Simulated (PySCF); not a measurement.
NMR shielding calculation of C₆H₇N

System: C₆H₇N (2-Methylpyridine).
Method: GIAO WP04/pcSseg-2 NMR shielding, non-relativistic, IEF-PCM chloroform (PySCF 2.14.0).

The geometry comes from this level: PBE0-D3(BJ)/def2-TZVP. Figures and captions count atoms from 1; the log counts them from 0 in places.

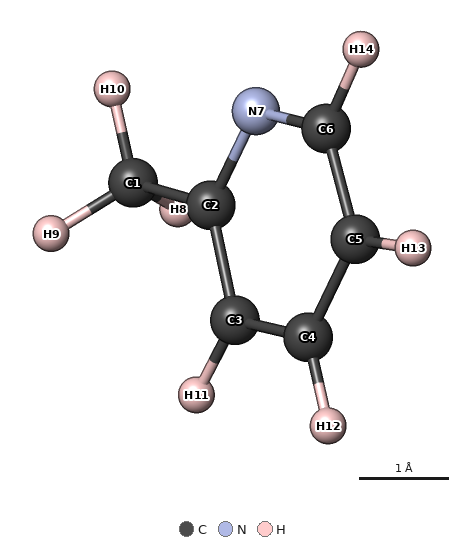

**Figure 1.** The structure as given in the input (ball-and-stick view, seen at a tilt; atoms are numbered from 1 in the order of the input).

Input:
```
{"job": {"kind": "nmr", "xc": "WP04", "basis": "pcSseg-2", "pop": false, "solvent": "chloroform"}, "charge": 0, "multiplicity": 1}
C      2.197518    -0.274132    -0.070564
C      0.705405    -0.172097    -0.015329
C      0.070391     1.069309     0.018886
C     -1.310109     1.120598     0.053926
C     -2.023752    -0.068009     0.055565
C     -1.308410    -1.252867     0.022845
N      0.018972    -1.313579    -0.011709
H      2.570626     0.046810    -1.047500
H      2.667701     0.362548     0.682382
H      2.501775    -1.306938     0.091011
H      0.660328     1.978965     0.018324
H     -1.823895     2.074946     0.081504
H     -3.106280    -0.079249     0.083855
H     -1.827967    -2.207495     0.025616
```

The first line tells a small driver script what to run in PySCF; the rest is the geometry in Å.

Command:
```bash
OMP_NUM_THREADS=1 python <driver script> task.json out
```

Log:
```
coarse grid: 11920 points
cycle   1  E = -294.6276010348  dE =  9.488e-01  |g| = 6.534e-01  |ddm| = 2.694e+00
cycle   2  E = -294.5783046884  dE =  4.930e-02  |g| = 8.011e-01  |ddm| = 1.653e+00
cycle   3  E = -294.7291052865  dE = -1.508e-01  |g| = 1.682e-01  |ddm| = 9.956e-01
cycle   4  E = -294.7344656471  dE = -5.360e-03  |g| = 5.183e-02  |ddm| = 1.290e-01
cycle   5  E = -294.7350116744  dE = -5.460e-04  |g| = 1.822e-02  |ddm| = 4.535e-02
cycle   6  E = -294.7350879655  dE = -7.629e-05  |g| = 7.126e-03  |ddm| = 1.858e-02
cycle   7  E = -294.7351011930  dE = -1.323e-05  |g| = 5.833e-04  |ddm| = 5.371e-03
cycle   8  E = -294.7351012262  dE = -3.325e-08  |g| = 4.352e-04  |ddm| = 6.671e-04
final grid: 115848 points
cycle   9  E = -294.7503670733  dE = -2.033e-04  |g| = 8.351e-03  |ddm| = 1.093e-01
cycle  10  E = -294.7503637597  dE =  3.314e-06  |g| = 9.052e-03  |ddm| = 1.759e-02
cycle  11  E = -294.7503841236  dE = -2.036e-05  |g| = 1.201e-03  |ddm| = 9.123e-03
cycle  12  E = -294.7503842502  dE = -1.266e-07  |g| = 9.129e-04  |ddm| = 1.297e-03
cycle  13  E = -294.7503844265  dE = -1.764e-07  |g| = 1.513e-04  |ddm| = 6.099e-04
cycle  14  E = -294.7503844309  dE = -4.403e-09  |g| = 7.263e-05  |ddm| = 1.614e-04
cycle  15  E = -294.7503844323  dE = -1.432e-09  |g| = 5.311e-06  |ddm| = 5.594e-05
cycle  16  E = -294.7503844323  dE = -4.320e-12  |g| = 3.492e-06  |ddm| = 6.632e-06
```

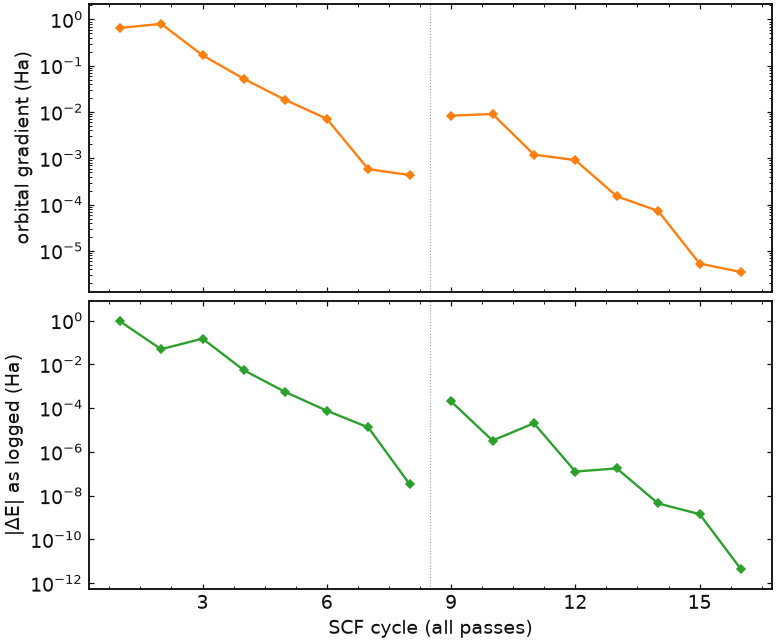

**Figure 2.** Convergence of the self-consistent field: orbital gradient and size of the energy change against the SCF cycle. The dotted line marks the change from a coarse to the final integration grid. The first 8 cycles use a coarse grid, the final grid takes over at cycle 9, and the field converges after 16 cycles in all.

```
converged SCF energy = -294.7503844323

GIAO shielding tensors (ppm)
atom      isotropic    diamagn.    paramagn.     s11        s22        s33       span
  0 C      146.494     240.158     -93.664    123.571    140.267    175.644     52.073
  1 C        1.583     256.648    -255.066   -104.458    -23.969    133.175    237.632
  2 C       42.202     258.104    -215.902    -70.196     38.203    158.598    228.793
  3 C       28.566     254.252    -225.687    -89.865      7.657    167.905    257.770
  4 C       45.148     255.676    -210.528    -70.281     39.113    166.611    236.893
  5 C       14.346     251.921    -237.575   -100.656     11.382    132.312    232.968
  6 N      -96.974     322.779    -419.753   -361.649   -184.687    255.416    617.064
  7 H       29.116      29.431      -0.315     25.700     27.907     33.740      8.040
  8 H       29.174      29.660      -0.486     25.099     28.780     33.643      8.544
  9 H       29.398      29.599      -0.201     25.209     28.770     34.215      9.006
 10 H       24.517      33.361      -8.844     21.256     22.737     29.557      8.301
 11 H       24.175      30.485      -6.310     21.287     23.537     27.702      6.415
 12 H       24.659      29.828      -5.169     22.118     23.900     27.960      5.842
 13 H       23.299      30.483      -7.184     19.621     22.906     27.369      7.748
```

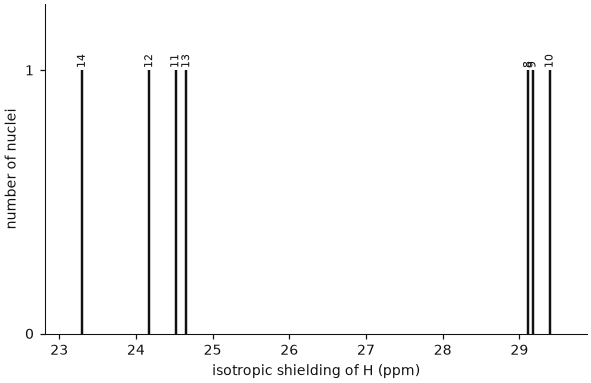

**Figure 3.** Isotropic shieldings of the hydrogen nuclei in this fixed geometry, labelled by atom number; shielding grows to the right, so chemical shift grows to the left. The least shielded is H14 (23.3 ppm), the most shielded H10 (29.4 ppm).

Summary:

```csv
quantity,value
outcome,converged
total energy,−294.750384 hartree
HOMO,−8.40 eV
LUMO,−2.77 eV
dipole moment,2.56 D
"isotropic shielding, C",1.6 to 146.5 ppm
"isotropic shielding, N",−97.0 ppm
"isotropic shielding, H",23.3 to 29.4 ppm
hardware,"1 CPU thread, shared host"
wall time,57 s
peak memory,1.6 GiB
```

Hardware: one thread of Arm Neoverse V1. The machine was shared with other jobs.
